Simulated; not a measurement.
# Cl3H2InO: two geometries relaxed, part 2 of 2

Are the two ends of the reaction (exchange4) separate minima, and which lies lower? Each is relaxed from a guess. Meant to form: In1–Cl6, H5–O2; to break: In1–O2, H5–Cl6. The start is a guess near the saddle point, from which both ends are pulled out.

RKS BHLYP-D4/def2-SVP. Earlier steps stand in the parts before.

**4. Pulling towards end B**

Springs on the bonds that form and break draw the guess towards this end; the thresholds are loose.

input.yaml reads:

```yaml
crystal:
  periodic: [false, false, false]
  atoms:
    - { symbol: In, position_ang: [-0.3115, -1.0002, 0.2117] }
    - { symbol: O, position_ang: [-0.3871, 1.4043, -0.1375] }
    - { symbol: Cl, position_ang: [-1.911, -2.066, -1.0282] }
    - { symbol: Cl, position_ang: [0.1172, -1.357, 2.441] }
    - { symbol: H, position_ang: [0.6585, 1.1093, -0.7938] }
    - { symbol: Cl, position_ang: [1.903, -0.023, -1.2916] }
    - { symbol: H, position_ang: [-0.0691, 1.9326, 0.5984] }
basis:
  gaussian: { orbitals: def2-SVP }
hamiltonian:
  xc: { name: BHLYP }
  dispersion: d4
relax:
  f_tol: 0.15
  max_steps: 25
  restrain:
    - { distance: [0, 5], at: 2.44, k: 30.0 }
    - { distance: [4, 1], at: 0.97, k: 30.0 }
    - { distance: [0, 1], at: 3.38, k: 30.0 }
    - { distance: [4, 5], at: 2.63, k: 30.0 }
```

Launch:

```bash
$ dft run input.yaml --threads 2 --pin off --max-ram 3072MiB --backend cpu --events-out ev --progress --plain --runs-dir out
```

Output:

```text
Warning: RAYON_NUM_THREADS=2 ignored (pool sized by the plan → 2); use --threads N
The last accepted step is kept in <dir> (removed where the run ends without a failure and the disk answers)
Engine: dft, aarch64-unknown-linux-gnu
Functional definition: BHLYP
  parameter a = 0.5
  exchange = (1 - a)*b88_x + a*exact_x
  correlation = lyp_c
1123 factors; integrals over basis functions are off by at most 3.1e-4 eV
mean field evaluation 1: about -44804.0151 eV, gradient 4.4e1 eV
mean field evaluation 2: about -44801.1369 eV, gradient 6.0e1 eV
mean field evaluation 4: about -44808.0370 eV, gradient 1.8e0 eV
mean field evaluation 8: about -44808.0483 eV, gradient 8.5e-2 eV
mean field evaluation 16: about -44808.0483 eV, gradient 3.2e-5 eV
mean field -44808.04832742 eV, -1646.6654040466 hartree, gradient 3.2e-5 eV, S^2 0.000000; 0 other end points of the search recorded, 0 dependent functions left out
the calculation of the forces begins
reference -44808.04851033 eV, -1646.6654107685 hartree; 41, 41 occupied and 63, 63 virtual orbitals, 1123 factors
relax step   1: F+E_penalty+E_count = -44808.35500593 eV  Δ(F+E_penalty+E_count) = +0.000e0 eV  max|allowed force component| = 2.890e0 eV/Å  E_restraint = 28.86323213 eV  max|allowed force component, restraints' pulls added| = 2.849e1 eV/Å  Δτ_max = 0.0000 Å  (26 SCF iters, accepted)
  distance In 0 - Cl 5 = 2.8494 Å
  distance H 4 - O 1 = 1.2693 Å
  distance In 0 - O 1 = 2.4309 Å
  distance H 4 - Cl 5 = 1.7546 Å
these checks for a lower state are left out or cut short: starts, cluster_reference, orbital_swaps, neighbouring_geometries, increment
1123 factors; integrals over basis functions are off by at most 3.0e-4 eV
mean field -44808.46166014 eV, -1646.6805937438 hartree, gradient 1.2e-5 eV, S^2 0.000000; 0 other end points of the search recorded, 0 dependent functions left out
the calculation of the forces begins
reference -44808.46184247 eV, -1646.6806004445 hartree; 41, 41 occupied and 63, 63 virtual orbitals, 1123 factors
relax step   2: F+E_penalty+E_count = -44808.76851458 eV  Δ(F+E_penalty+E_count) = -4.135e-1 eV  max|allowed force component| = 2.898e0 eV/Å  E_restraint = 12.72846469 eV  max|allowed force component, restraints' pulls added| = 1.770e1 eV/Å  Δτ_max = 0.1948 Å  (34 SCF iters, accepted)
  distance In 0 - Cl 5 = 2.7552 Å
  distance H 4 - O 1 = 1.0967 Å
  distance In 0 - O 1 = 2.7418 Å
  distance H 4 - Cl 5 = 2.0592 Å
these checks for a lower state are left out or cut short: starts, cluster_reference, orbital_swaps, neighbouring_geometries, increment
1123 factors; integrals over basis functions are off by at most 4.3e-4 eV
mean field -44808.85424815 eV, -1646.6950210871 hartree, gradient 1.5e-5 eV, S^2 0.000000; 0 other end points of the search recorded, 0 dependent functions left out
the calculation of the forces begins
reference -44808.85442979 eV, -1646.6950277625 hartree; 41, 41 occupied and 63, 63 virtual orbitals, 1123 factors
relax step   3: F+E_penalty+E_count = -44809.16166845 eV  Δ(F+E_penalty+E_count) = -3.932e-1 eV  max|allowed force component| = 1.644e0 eV/Å  E_restraint = 3.58645392 eV  max|allowed force component, restraints' pulls added| = 1.014e1 eV/Å  Δτ_max = 0.1947 Å  (29 SCF iters, accepted)
  distance In 0 - Cl 5 = 2.6143 Å
  distance H 4 - O 1 = 0.9526 Å
  distance In 0 - O 1 = 3.0136 Å
  distance H 4 - Cl 5 = 2.3577 Å
these checks for a lower state are left out or cut short: starts, cluster_reference, orbital_swaps, neighbouring_geometries, increment
1123 factors; integrals over basis functions are off by at most 4.7e-4 eV
mean field evaluation 32: about -44808.7372 eV, gradient 1.3e1 eV
mean field -44808.97126899 eV, -1646.6993215238 hartree, gradient 2.0e-5 eV, S^2 0.000000; 0 other end points of the search recorded, 0 dependent functions left out
the calculation of the forces begins
reference -44808.97145062 eV, -1646.6993281985 hartree; 41, 41 occupied and 63, 63 virtual orbitals, 1123 factors
relax step   4: F+E_penalty+E_count = -44809.27456969 eV  Δ(F+E_penalty+E_count) = -1.129e-1 eV  max|allowed force component| = 1.765e0 eV/Å  E_restraint = 0.14330480 eV  max|allowed force component, restraints' pulls added| = 2.838e0 eV/Å  Δτ_max = 0.1926 Å  (29 SCF iters, accepted)
  distance In 0 - Cl 5 = 2.4266 Å
  distance H 4 - O 1 = 0.9241 Å
  distance In 0 - O 1 = 3.2984 Å
  distance H 4 - Cl 5 = 2.6053 Å
these checks for a lower state are left out or cut short: starts, cluster_reference, orbital_swaps, neighbouring_geometries, increment
1123 factors; integrals over basis functions are off by at most 4.9e-4 eV
mean field -44809.01865227 eV, -1646.7010628271 hartree, gradient 1.1e-5 eV, S^2 0.000000; 0 other end points of the search recorded, 0 dependent functions left out
the calculation of the forces begins
reference -44809.01883611 eV, -1646.7010695833 hartree; 41, 41 occupied and 63, 63 virtual orbitals, 1123 factors
relax step   5: F+E_penalty+E_count = -44809.32007570 eV  Δ(F+E_penalty+E_count) = -4.551e-2 eV  max|allowed force component| = 1.197e0 eV/Å  E_restraint = 0.02250938 eV  max|allowed force component, restraints' pulls added| = 1.217e0 eV/Å  Δτ_max = 0.1949 Å  (29 SCF iters, accepted)
  distance In 0 - Cl 5 = 2.4088 Å
  distance H 4 - O 1 = 0.9659 Å
  distance In 0 - O 1 = 3.3647 Å
  distance H 4 - Cl 5 = 2.6466 Å
these checks for a lower state are left out or cut short: starts, cluster_reference, orbital_swaps, neighbouring_geometries, increment
1123 factors; integrals over basis functions are off by at most 4.0e-4 eV
mean field -44808.55231081 eV, -1646.6839250947 hartree, gradient 1.2e-5 eV, S^2 0.000000; 0 other end points of the search recorded, 0 dependent functions left out
the calculation of the forces begins
reference -44808.55249590 eV, -1646.6839318965 hartree; 41, 41 occupied and 63, 63 virtual orbitals, 1123 factors
relax step   6: F+E_penalty+E_count = -44808.85047352 eV  Δ(F+E_penalty+E_count) = +4.696e-1 eV  max|allowed force component| = 7.773e0 eV/Å  E_restraint = 0.02792610 eV  max|allowed force component, restraints' pulls added| = 8.210e0 eV/Å  Δτ_max = 0.1924 Å  (32 SCF iters, rejected (line search))
  distance In 0 - Cl 5 = 2.4079 Å
  distance H 4 - O 1 = 0.9955 Å
  distance In 0 - O 1 = 3.3701 Å
  distance H 4 - Cl 5 = 2.6390 Å
these checks for a lower state are left out or cut short: starts, cluster_reference, orbital_swaps, neighbouring_geometries, increment
1123 factors; integrals over basis functions are off by at most 4.4e-4 eV
mean field -44809.06734234 eV, -1646.7028521543 hartree, gradient 1.6e-5 eV, S^2 0.000000; 0 other end points of the search recorded, 0 dependent functions left out
the calculation of the forces begins
reference -44809.06752629 eV, -1646.7028589142 hartree; 41, 41 occupied and 63, 63 virtual orbitals, 1123 factors
relax step   7: F+E_penalty+E_count = -44809.36646532 eV  Δ(F+E_penalty+E_count) = -4.639e-2 eV  max|allowed force component| = 9.535e-1 eV/Å  E_restraint = 0.01900923 eV  max|allowed force component, restraints' pulls added| = 4.485e-1 eV/Å  Δτ_max = 0.0961 Å  (28 SCF iters, accepted)
  distance In 0 - Cl 5 = 2.4098 Å
  distance H 4 - O 1 = 0.9650 Å
  distance In 0 - O 1 = 3.3631 Å
  distance H 4 - Cl 5 = 2.6368 Å
these checks for a lower state are left out or cut short: starts, cluster_reference, orbital_swaps, neighbouring_geometries, increment
1123 factors; integrals over basis functions are off by at most 3.9e-4 eV
mean field evaluation 64: about -44809.0810 eV, gradient 5.4e-5 eV
mean field -44809.08101144 eV, -1646.7033544843 hartree, gradient 1.6e-5 eV, S^2 0.000000; 0 other end points of the search recorded, 0 dependent functions left out
the calculation of the forces begins
reference -44809.08119578 eV, -1646.7033612588 hartree; 41, 41 occupied and 63, 63 virtual orbitals, 1123 factors
relax step   8: F+E_penalty+E_count = -44809.37874451 eV  Δ(F+E_penalty+E_count) = -1.228e-2 eV  max|allowed force component| = 8.580e-1 eV/Å  E_restraint = 0.01852188 eV  max|allowed force component, restraints' pulls added| = 5.617e-2 eV/Å  Δτ_max = 0.1000 Å  (28 SCF iters, accepted)
  distance In 0 - Cl 5 = 2.4102 Å
  distance H 4 - O 1 = 0.9633 Å
  distance In 0 - O 1 = 3.3628 Å
  distance H 4 - Cl 5 = 2.6320 Å
1123 factors; integrals over basis functions are off by at most 3.9e-4 eV
mean field -44809.08101144 eV, -1646.7033544843 hartree, gradient 1.6e-5 eV, S^2 0.000000; 1 other end points of the search recorded, 0 dependent functions left out
the calculation of the forces begins
reference -44809.08119578 eV, -1646.7033612588 hartree; 41, 41 occupied and 63, 63 virtual orbitals, 1123 factors
Total energy: -44809.37892885 eV, -1646.7143027474 hartree
Atom 0 at    -0.084394    -1.461478     0.093289 Å, force     0.636951     0.857951    -0.502853 eV/Å
Atom 1 at    -0.341437     1.880064    -0.183243 Å, force     0.249579    -0.528314    -0.026211 eV/Å
Atom 2 at    -1.876201    -2.383332    -1.038665 Å, force    -0.004661    -0.015872    -0.006961 eV/Å
Atom 3 at     0.115512    -1.525888     2.399291 Å, force     0.002535    -0.002145     0.001905 eV/Å
Atom 4 at     0.446351     1.700631    -0.707855 Å, force    -0.203014     0.087973     0.135517 eV/Å
Atom 5 at     1.755349    -0.537624    -1.159989 Å, force    -0.661800    -0.379727     0.454776 eV/Å
Atom 6 at    -0.015180     2.327627     0.597172 Å, force    -0.019589    -0.019866    -0.056173 eV/Å
Dipole moment:     0.224701     0.150559     0.152175 e Å
```

Run time: 25 s. Hardware: 2 threads of Arm Neoverse V2, shared host; peak memory 0.27 GiB.

Relaxation path:

```csv
step,energy from step 1 (eV),largest force component (eV/Å)
1,0.0000,2.8901
2,-0.4135,2.8983
3,-0.8067,1.6439
4,-0.9196,1.7651
5,-0.9651,1.1970
6x,-0.4955,7.7731
7,-1.0115,0.9535
8,-1.0237,0.8580
```

Step 1 is the start. 1 step was tried and not accepted (marked x). Energies and forces in the table leave out the springs, which the log lists apart; the run stops on the force with the springs' pull added.

After: Bond lengths: In1–Cl3 2.311 Å, In1–Cl4 2.316 Å, O2–H5 0.963 Å, In1–Cl6 2.410 Å, O2–H7 0.957 Å. Angles: Cl3–In1–Cl4 122.9°, Cl3–In1–Cl6 119.3°, Cl4–In1–Cl6 117.6°, H5–O2–H7 104.6°.

Pairs that crossed the distance rule for bonds on the way: came closer O2–H5; moved apart In1–O2.

**5. End point B**

It starts where the restrained run ended.

input.yaml reads:

```yaml
crystal:
  periodic: [false, false, false]
  atoms:
    - { symbol: In, position_ang: [-0.084394, -1.461478, 0.093289] }
    - { symbol: O, position_ang: [-0.341437, 1.880064, -0.183243] }
    - { symbol: Cl, position_ang: [-1.876201, -2.383332, -1.038665] }
    - { symbol: Cl, position_ang: [0.115512, -1.525888, 2.399291] }
    - { symbol: H, position_ang: [0.446351, 1.700631, -0.707855] }
    - { symbol: Cl, position_ang: [1.755349, -0.537624, -1.159989] }
    - { symbol: H, position_ang: [-0.01518, 2.327627, 0.597172] }
basis:
  gaussian: { orbitals: def2-SVP }
hamiltonian:
  xc: { name: BHLYP }
  dispersion: d4
relax:
  f_tol: 0.03
  max_steps: 50
```

Launch:

```bash
$ dft run input.yaml --threads 2 --pin off --max-ram 3072MiB --backend cpu --events-out ev --progress --plain --runs-dir out
```

Output, cut to the lines that bear on the results:

```text
Warning: RAYON_NUM_THREADS=2 ignored (pool sized by the plan → 2); use --threads N
[...]
Functional definition: BHLYP
[...]
1122 factors; integrals over basis functions are off by at most 3.9e-4 eV
[...]
mean field -44809.08103674 eV, -1646.7033554140 hartree, gradient 1.9e-5 eV, S^2 0.000000; 0 other end points of the search recorded, 0 dependent functions left out
[...]
reference -44809.08122219 eV, -1646.7033622295 hartree; 41, 41 occupied and 63, 63 virtual orbitals, 1122 factors
relax step   1: F+E_penalty+E_count = -44809.37876980 eV  Δ(F+E_penalty+E_count) = +0.000e0 eV  max|allowed force component| = 8.580e-1 eV/Å  Δτ_max = 0.0000 Å  (24 SCF iters, accepted)
[...]
relax step   3: F+E_penalty+E_count = -44809.74370487 eV  Δ(F+E_penalty+E_count) = -2.094e-1 eV  max|allowed force component| = 1.233e0 eV/Å  Δτ_max = 0.1950 Å  (29 SCF iters, accepted)
[...]
mean field -44809.79564509 eV, -1646.7296167867 hartree, gradient 1.2e-5 eV, S^2 0.000000; 1 other end points of the search recorded, 0 dependent functions left out
[...]
reference -44809.79582734 eV, -1646.7296234841 hartree; 41, 41 occupied and 63, 63 virtual orbitals, 1123 factors
Total energy: -44810.12036875 eV, -1646.7415501612 hartree
Atom 0 at    -0.000290    -0.989072    -0.039595 Å, force     0.000958    -0.001559     0.000757 eV/Å
Atom 1 at    -0.310789     1.273544    -0.107015 Å, force     0.007202     0.005250     0.004883 eV/Å
Atom 2 at    -1.887646    -1.918383    -1.033771 Å, force    -0.001088    -0.000228    -0.001655 eV/Å
Atom 3 at     0.160814    -0.947060     2.299200 Å, force     0.000638     0.002156    -0.001607 eV/Å
Atom 4 at     0.386402     1.709373    -0.604213 Å, force    -0.006551    -0.002457     0.003453 eV/Å
Atom 5 at     1.975702    -0.789037    -1.286813 Å, force    -0.001542     0.000497     0.001499 eV/Å
Atom 6 at    -0.324192     1.660636     0.772207 Å, force     0.000384    -0.003659    -0.007330 eV/Å
Dipole moment:     0.065419     0.934773     0.073218 e Å
```

Run time: 31 s. Hardware: 2 threads of Arm Neoverse V2, shared host; peak memory 0.26 GiB.

Step by step:

```csv
step,energy from step 1 (eV),largest force component (eV/Å)
1,0.0000,0.8580
2,-0.1555,1.4282
3,-0.3649,1.2334
4,-0.5813,0.6070
5,-0.6742,1.0381
6,-0.7077,0.9222
7,-0.7301,0.1556
8,-0.7339,0.1795
9,-0.7409,0.0688
10,-0.7414,0.0073
```

Step 1 is the start.

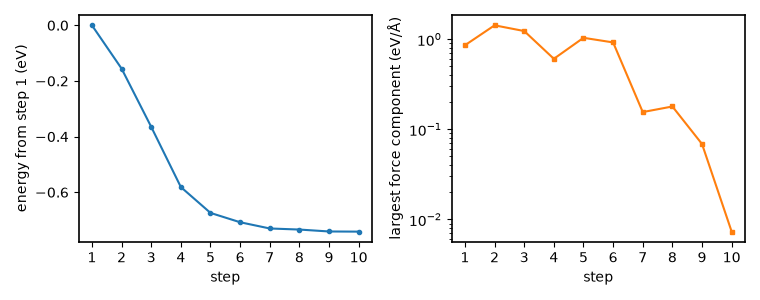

How energy and force went from step to step.

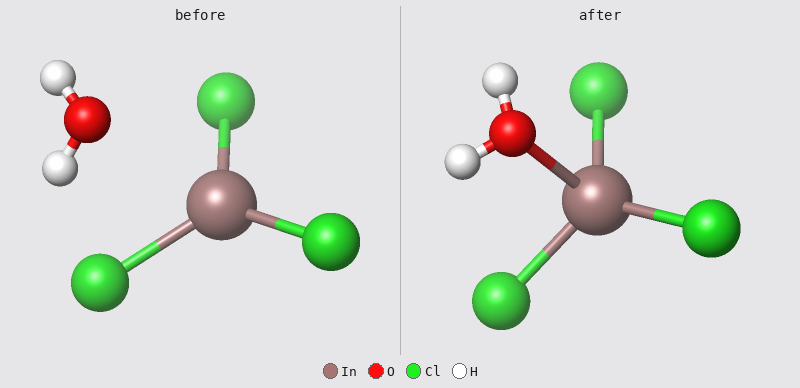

Before and after, at one scale.

After: Bond lengths: In1–O2 2.285 Å, In1–Cl3 2.327 Å, In1–Cl4 2.345 Å, O2–H5 0.961 Å, In1–Cl6 2.345 Å, O2–H7 0.961 Å. Angles: In1–O2–H5 111.5°, In1–O2–H7 112.0°, H5–O2–H7 107.5°, O2–In1–Cl3 105.8°, O2–In1–Cl4 91.2°, O2–In1–Cl6 90.8°, Cl3–In1–Cl4 119.3°, Cl3–In1–Cl6 119.4°, Cl4–In1–Cl6 118.1°.

Pairs that crossed the distance rule for bonds on the way: came closer In1–O2.

**6. Summary of results**

The summary covers parts 1 to 2.

| quantity | value |
| --- | --- |
| end A | 15 moves, 1.820 eV lower |
| end B | 9 moves, 0.741 eV lower |
| largest difference between the ends | 0.02 Å |
| end B relative to end A | -0.000 eV |

In words: The two relaxations end at one structure, within 0.02 Å: no second minimum was found from this start, which doesn't rule one out.
